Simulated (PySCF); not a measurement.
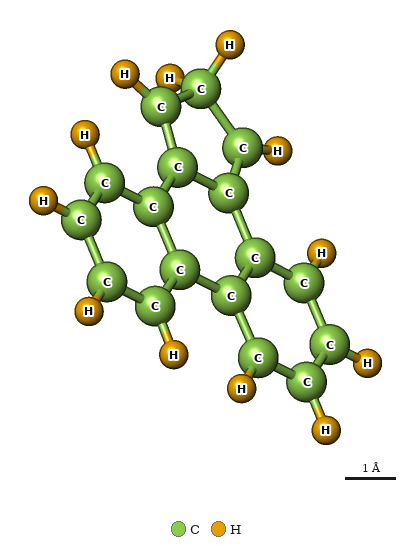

*The structure as given in the input (ball-and-stick view, seen at a tilt).*

# Run report: C₁₇H₁₂, excited-state calculation

System: C₁₇H₁₂, SMILES C1=c2c(c3ccccc3c3ccccc23)=CC1.
Method: TDA B97-D/pcseg-1, vertical, gas phase, core orbitals frozen in the response, virtual orbitals cut by energy (PySCF 2.14.0).

Some settings of this run were made unusual or wrong on purpose. The geometry comes from this level: GFN2-xTB.

**Input file**
```
{"job": {"kind": "uv", "basis": "pcseg-1", "grid": 1, "kgrid": 1, "vcut": 0.6, "nstates": 5, "ntriplets": 0, "tda": true, "delta": ["ip_vertical"], "pop": false, "xc": "B97-D", "scf": {"guess": "random", "max_cycle": 59}}, "charge": 0, "multiplicity": 1}
C      2.729816    -0.841307    -0.454206
C      1.424488    -0.558940    -0.250522
C      1.274030     0.881913    -0.073122
C     -0.034450     1.448892     0.161448
C     -0.193881     2.824088     0.332979
C     -1.436279     3.375951     0.556659
C     -2.546094     2.546512     0.613345
C     -2.403742     1.184571     0.447146
C     -1.156787     0.595700     0.217794
C     -1.005326    -0.852346     0.041923
C     -2.100406    -1.719944     0.092993
C     -1.957923    -3.082142    -0.072633
C     -0.704180    -3.629826    -0.298706
C      0.393249    -2.798958    -0.355999
C      0.265476    -1.419895    -0.189311
C      2.489103     1.464141    -0.171186
C      3.522131     0.420109    -0.422540
H      3.181882    -1.801385    -0.619459
H      0.676567     3.460509     0.285675
H     -1.543448     4.442716     0.687051
H     -3.526192     2.965745     0.788966
H     -3.292856     0.577058     0.497882
H     -3.092745    -1.335673     0.266765
H     -2.827145    -3.722122    -0.025911
H     -0.588503    -4.695709    -0.430093
H      1.373604    -3.214790    -0.530689
H      2.731916     2.507262    -0.090467
H      4.282019     0.403346     0.363427
H      4.053733     0.591297    -1.362694
```

The first line tells a small driver script what to run in PySCF; the rest is the geometry in Å.

Hardware: 1 CPU thread, shared host.

Launch command:
```bash
OMP_NUM_THREADS=1 python <driver script> task.json out
```

**The program's output**
```
start from random orthonormal orbitals
final grid: 107510 points
cycle   1  E = -531.6188941617  dE = -3.831e+02  |g| = 1.469e+01  |ddm| = 6.604e+03
cycle   2  E = -374.1622704500  dE =  1.575e+02  |g| = 1.769e+01  |ddm| = 4.986e+02
cycle   3  E = -260.5560540971  dE =  1.136e+02  |g| = 2.383e+01  |ddm| = 8.036e+02
cycle   4  E = -554.8365285158  dE = -2.943e+02  |g| = 1.441e+01  |ddm| = 6.514e+02
cycle   5  E = -373.6977140666  dE =  1.811e+02  |g| = 2.228e+01  |ddm| = 1.765e+02
cycle   6  E = -593.8727480440  dE = -2.202e+02  |g| = 1.125e+01  |ddm| = 1.299e+02
cycle   7  E = -650.9474960507  dE = -5.707e+01  |g| = 2.896e+00  |ddm| = 5.880e+01
cycle   8  E = -603.7964129397  dE =  4.715e+01  |g| = 1.068e+01  |ddm| = 5.796e+01
cycle   9  E = -653.0127847701  dE = -4.922e+01  |g| = 2.075e+00  |ddm| = 5.741e+01
cycle  10  E = -653.3482533398  dE = -3.355e-01  |g| = 1.668e+00  |ddm| = 4.787e+00
cycle  11  E = -654.2995339669  dE = -9.513e-01  |g| = 4.264e-01  |ddm| = 3.307e+00
cycle  12  E = -654.3013102915  dE = -1.776e-03  |g| = 4.044e-01  |ddm| = 1.155e+00
cycle  13  E = -654.3479432551  dE = -4.663e-02  |g| = 1.165e-01  |ddm| = 6.897e-01
cycle  14  E = -654.3514488259  dE = -3.506e-03  |g| = 5.198e-02  |ddm| = 2.338e-01
cycle  15  E = -654.3519915942  dE = -5.428e-04  |g| = 2.906e-02  |ddm| = 1.095e-01
cycle  16  E = -654.3521996589  dE = -2.081e-04  |g| = 1.277e-02  |ddm| = 5.308e-02
cycle  17  E = -654.3522493176  dE = -4.966e-05  |g| = 2.345e-03  |ddm| = 2.058e-02
cycle  18  E = -654.3522506624  dE = -1.345e-06  |g| = 1.077e-03  |ddm| = 4.373e-03
cycle  19  E = -654.3522518036  dE = -1.141e-06  |g| = 3.537e-04  |ddm| = 1.810e-03
cycle  20  E = -654.3522493920  dE =  2.412e-06  |g| = 9.437e-05  |ddm| = 6.321e-04
converged SCF energy = -654.3522493920
Vertical ionisation energy (delta-SCF) = 6.9229 eV   <S^2> = 0.761

Static polarisability (au): isotropic 186.186, principal 62.111 248.034 248.415

Singlet excitations
state   eV       nm        f      main configurations
  1   3.1680    391.4   0.03088   H->L+1 0.70, H->L 0.21
  2   3.3265    372.7   0.02183   H->L 0.63, H-1->L 0.17, H->L+1 0.12
  3   3.5878    345.6   0.00064   H->L+2 0.53, H-2->L 0.47
  4   3.7796    328.0   0.04201   H-1->L 0.63, H->L+1 0.10, H-1->L+1 0.09
  5   4.3000    288.3   0.00786   H-2->L+1 0.71, H-1->L+2 0.25
```

**Outcome**

| quantity | value |
| --- | --- |
| outcome | converged |
| total energy | −654.352249 hartree |
| HOMO | −4.81 eV |
| LUMO | −2.30 eV |
| dipole moment | 0.64 D |
| mean polarisability | 186.19 a.u. |
| vertical ionisation energy | 6.92 eV |
| lowest excitation | 3.17 eV |
| wall time | 41 s |
| peak memory | 0.66 GiB |

Some settings of this run were drawn to be unusual or wrong; see grid = 1. It converged; results that depend on the unusual settings are not reference values.

Hardware used: one thread of Arm Neoverse V2. The machine was shared with other jobs.
